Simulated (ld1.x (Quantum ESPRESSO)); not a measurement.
# Pseudopotential generation for lanthanum: ultrasoft, PBEsol

Task: generate the file, and judge it by its errors in other configurations, its logarithmic derivatives, its ghosts and its cutoff.

Method: ld1.x (Quantum ESPRESSO) 7.5, PBEsol, scalar-relativistic.

### 1 Starting point

The settings as typed:

```json
{"element": "lanthanum (La, Z = 57)", "type": "ultrasoft", "frozen core": "[Kr] 4d10", "valence charge": "11", "reference configuration": "4f0 5s2 5p6 5d1 6s1.75 6p0.25", "partial waves": "5s (bound): rcut 2.10, rcutus 2.95 bohr; 6s (bound): rcut 2.10, rcutus 2.95 bohr; 5p (bound): rcut 2.45, rcutus 2.65 bohr; 6p (bound): rcut 2.45, rcutus 2.65 bohr; 5d (bound): rcut 3.85, rcutus 4.15 bohr; 5d channel at 0.5 Ry: rcut 3.85, rcutus 4.15 bohr; 4f (bound, empty): rcut 1.20, rcutus 1.60 bohr; 4f channel at 0.1 Ry: rcut 1.20, rcutus 1.60 bohr", "local potential": "all-electron potential smoothed inside 3.10 bohr (lloc = -2)", "core correction": "a·sin(br)/r model core inside 0.80 bohr", "augmentation charge": "built from norm-conserving waves at rcut, not smoothed further"}
```

The nodes and maxima of the atom's own shells, from an earlier all-electron run, set the scale for the radii.

All-electron outer shells of the reference configuration (PBEsol, scalar-relativistic, ld1.x):

| shell | level (eV) | outermost node (bohr) | outermost maximum (bohr) |
| --- | --- | --- | --- |
| 4p | -200.05 | 0.34 | 0.63 |
| 4d | -104.06 | 0.32 | 0.68 |
| 5s | -39.23 | 0.77 | 1.41 |
| 5p | -22.68 | 0.83 | 1.58 |
| 4f | -4.67 | – | 0.75 |
| 6s | -3.87 | 1.86 | 3.79 |
| 5d | -3.33 | 0.95 | 2.21 |
| 6p | -1.48 | 2.20 | 4.93 |

### 2 The generation run

La.in reads:

```
 &input
   title='La', zed=57., rel=1, dft='PBESOL', iswitch=3,
   config='[Xe] 4f0 5d1 6s1.75 6p0.25',
   nld=4, rlderiv=4.50, eminld=-5.0, emaxld=5.0, deld=0.02
 /
 &inputp
   pseudotype=3, tm=.true., lloc=-2, rcloc=3.10,
   nlcc=.true., rcore=0.80,
   file_pseudopw='La.UPF', file_wfcaegen='ae.wfc', file_wfcncgen='nc.wfc', file_beta='beta', file_chi='chi', file_wfcusgen='us.wfc'
 /
8
5S  1  0   2.00   0.00  2.10  2.95  0.0
6S  2  0   1.75   0.00  2.10  2.95  0.0
5P  2  1   6.00   0.00  2.45  2.65  0.0
6P  3  1   0.25   0.00  2.45  2.65  0.0
5D  3  2   1.00   0.00  3.85  4.15  0.0
5D  3  2   0.00   0.50  3.85  4.15  0.0
4F  4  3   0.00   0.00  1.20  1.60  0.0
4F  4  3   0.00   0.10  1.20  1.60  0.0
 &test
   configts(1)='4f0 5s2 5p6 5d1 6s1.75 6p0.25'
 /
```

Started as:

```console
$ ld1.x < La.in > La.out
```

The output, La.out (without the banner and most projector matrices):

```text
     Program LD1 v.7.5
     --------------------------- All-electron run ----------------------------

     La
     scalar relativistic calculation

     atomic number is 57.00
     dft =PBESOL   lsd =0 sic =0 latt =0  beta=0.20 tr2=1.0E-14
     Exchange-correlation= PBESOL
                           (   1   4  10   8   0   0   0)
     mesh =1253 r(mesh) = 100.17801 a.u. xmin = -7.00 dx = 0.01250
     1 Ry =  13.60569312 eV, c = 137.03599908

     n l     nl                  e(Ry)          e(Ha)          e(eV)
     1 0     1S 1( 2.00)     -2846.9637     -1423.4818    -38734.9140
     2 0     2S 1( 2.00)      -453.2491      -226.6246     -6166.7685
     2 1     2P 1( 6.00)      -406.2834      -203.1417     -5527.7679
     3 0     3S 1( 2.00)       -96.9460       -48.4730     -1319.0175
     3 1     3P 1( 6.00)       -81.9510       -40.9755     -1115.0003
     4 0     4S 1( 2.00)       -19.5808        -9.7904      -266.4097
     4 1     4P 1( 6.00)       -14.7036        -7.3518      -200.0532
     3 2     3D 1(10.00)       -60.3955       -30.1977      -821.7223
     5 0     5S 1( 2.00)        -2.8837        -1.4418       -39.2345
     5 1     5P 1( 6.00)        -1.6670        -0.8335       -22.6813
     4 2     4D 1(10.00)        -7.6482        -3.8241      -104.0594
     4 3     4F 1( 0.00)        -0.3435        -0.1717        -4.6735
     5 2     5D 1( 1.00)        -0.2447        -0.1223        -3.3287
     6 0     6S 1( 1.75)        -0.2842        -0.1421        -3.8663
     6 1     6P 1( 0.25)        -0.1087        -0.0544        -1.4793

     final scf error:  3.5E-15 reached in  24 iterations

     Etot =  -16979.968631 Ry,   -8489.984315 Ha, -231024.242427 eV

     Ekin =   17960.308443 Ry,    8980.154221 Ha,  244362.445068 eV
     Encl =  -41098.641953 Ry,  -20549.320976 Ha, -559175.510178 eV
     Eh   =    6557.917377 Ry,    3278.958689 Ha,   89225.011360 eV
     Exc  =    -399.552498 Ry,    -199.776249 Ha,   -5436.188676 eV

     normalization and overlap integrals

     s(1S/1S) =  1.000000  <r> =   0.0251  <r2> =    0.0009  r(max) =   0.0161
     s(2S/2S) =  1.000000  <r> =   0.1075  <r2> =    0.0136  r(max) =   0.0914
     s(2P/2P) =  1.000000  <r> =   0.0943  <r2> =    0.0108  r(max) =   0.0729
     s(3S/3S) =  1.000000  <r> =   0.2853  <r2> =    0.0930  r(max) =   0.2610
     s(3P/3P) =  1.000000  <r> =   0.2833  <r2> =    0.0930  r(max) =   0.2546
     s(4S/4S) =  1.000000  <r> =   0.6544  <r2> =    0.4830  r(max) =   0.6108
     s(4P/4P) =  1.000000  <r> =   0.6933  <r2> =    0.5464  r(max) =   0.6341
     s(3D/3D) =  1.000000  <r> =   0.2600  <r2> =    0.0798  r(max) =   0.2111
     s(5S/5S) =  1.000000  <r> =   1.5557  <r2> =    2.7184  r(max) =   1.4112
     s(5P/5P) =  1.000000  <r> =   1.8028  <r2> =    3.6829  r(max) =   1.5792
     s(4D/4D) =  1.000000  <r> =   0.7679  <r2> =    0.6838  r(max) =   0.6750
     s(4F/4F) =  1.000000  <r> =   1.1782  <r2> =    1.8637  r(max) =   0.7460
     s(5D/5D) =  1.000000  <r> =   2.9756  <r2> =   10.6514  r(max) =   2.2132
     s(6S/6S) =  1.000000  <r> =   4.3829  <r2> =   21.7061  r(max) =   3.7884
     s(6P/6P) =  1.000000  <r> =   5.8797  <r2> =   39.5615  r(max) =   4.9256

     ------------------------ End of All-electron run ------------------------

     --------------------- Generating US pseudopotential ---------------------

      Generating local potential from pseudized AE potential:
      Matching radius rcloc =   3.1000
      Enforcing V''(0)=0 (lloc=-2)

      Local pseudo, rcloc= 3.102 Estimated cut-off energy=     3.51 Ry

      Computing core charge for nlcc:

       r > 0.80 : true rho core
       r < 0.80 : rho core = a sin(br)/r    a=  50.61  b=   3.08

      Integrated core pseudo-charge :  20.02

      Wfc   5S  rcut= 2.079  Using Troullier-Martins method
      Wfc-us  5S rcutus= 2.950  Estimated cut-off energy=     6.64 Ry

      Wfc   6S  rcut= 2.079  Using Troullier-Martins method
      Wfc-us  6S rcutus= 2.950  Estimated cut-off energy=    13.53 Ry

      Wfc   5P  rcut= 2.477  Using Troullier-Martins method
      Wfc-us  5P rcutus= 2.670  Estimated cut-off energy=    11.89 Ry

      Wfc   6P  rcut= 2.477  Using Troullier-Martins method
      Wfc-us  6P rcutus= 2.670  Estimated cut-off energy=    21.55 Ry

      Wfc   5D  rcut= 3.884  Using Troullier-Martins method
      Wfc-us  5D rcutus= 4.187  Estimated cut-off energy=     6.71 Ry

      Wfc   5D  rcut= 3.884  Using Troullier-Martins method
      Wfc-us  5D rcutus= 4.187  Estimated cut-off energy=    12.43 Ry

      Wfc   4F  rcut= 1.200  Using Troullier-Martins method
      Wfc-us  4F rcutus= 1.619  Estimated cut-off energy=    60.26 Ry

      Wfc   4F  rcut= 1.200  Using Troullier-Martins method
      Wfc-us  4F rcutus= 1.619  Estimated cut-off energy=    64.99 Ry

     ------------------- End of pseudopotential generation -------------------

     [... the all-electron block is printed once more ...]


     Computing logarithmic derivative in   4.48491

       Warning: n=1, l=0 expected 0 nodes, found 1
       Setting wfc to zero for this iteration
       (This warning will only be printed once per wavefunction)

       Warning: n=4, l=3 expected 0 nodes, found 1
       Setting wfc to zero for this iteration
       (This warning will only be printed once per wavefunction)

     Computing logarithmic derivative in   4.48491
     Computing the partial wave expansion
     R is outside the sphere for l=    0 j= 0.00
     R is outside the sphere for l=    0 j= 0.00
     R is outside the sphere for l=    1 j= 0.00
     R is outside the sphere for l=    1 j= 0.00
     R is outside the sphere for l=    2 j= 0.00
     R is outside the sphere for l=    2 j= 0.00
     R is outside the sphere for l=    3 j= 0.00
     R is outside the sphere for l=    3 j= 0.00

     ---------------------- Testing the pseudopotential ----------------------

     La
     scalar relativistic calculation

     atomic number is 57.00   valence charge is 11.00
     dft =PBESOL   lsd =0 sic =0 latt =0  beta=0.20 tr2=1.0E-14
     mesh =1253 r(mesh) = 100.17801 xmin = -7.00 dx = 0.01250

     n l     nl             e AE (Ry)        e PS (Ry)    De AE-PS (Ry)
     4 3     4F   1( 0.00)       -0.34349       -0.44654        0.10305  !
     1 0     5S   1( 2.00)       -2.88368       -2.98002        0.09633  !
     2 1     5P   1( 6.00)       -1.66704       -1.75524        0.08820  !
     3 2     5D   1( 1.00)       -0.24465       -0.30634        0.06168  !
     2 0     6S   1( 1.75)       -0.28417       -0.25193       -0.03224  !
     3 1     6P   1( 0.25)       -0.10873       -0.10799       -0.00074

     eps = 9.5E-15  iter = 19

     Etot =  -16979.968631 Ry,   -8489.984315 Ha, -231024.242427 eV
     Etotps =  -115.271062 Ry,     -57.635531 Ha,   -1568.342698 eV

     Ekin =      15.474847 Ry,       7.737424 Ha,     210.546022 eV
     Encl =    -103.878030 Ry,     -51.939015 Ha,   -1413.332604 eV
     Ehrt =      48.268153 Ry,      24.134076 Ha,     656.721675 eV
     Ecxc =     -62.145342 Ry,     -31.072671 Ha,    -845.530454 eV
     (Ecc =     -51.637512 Ry,     -25.818756 Ha,    -702.564140 eV)
     Epseu=     -12.990690 Ry,      -6.495345 Ha,    -176.747336 eV

     ---------------------- End of pseudopotential test ----------------------
```

Run time: 2.7 s. Hardware: 1 thread of Neoverse-V1, shared host. (Generation and the later configuration tests together.)

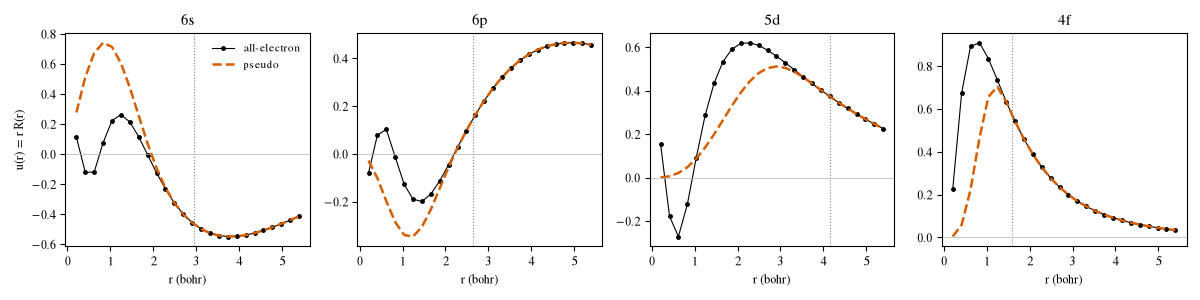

All-electron and pseudo partial waves (6s, 6p, 5d, 4f), with the matching radii dotted. The curves join 26 sampled radii, too few to resolve the innermost nodes.

(Continued in part 2 of 2.)
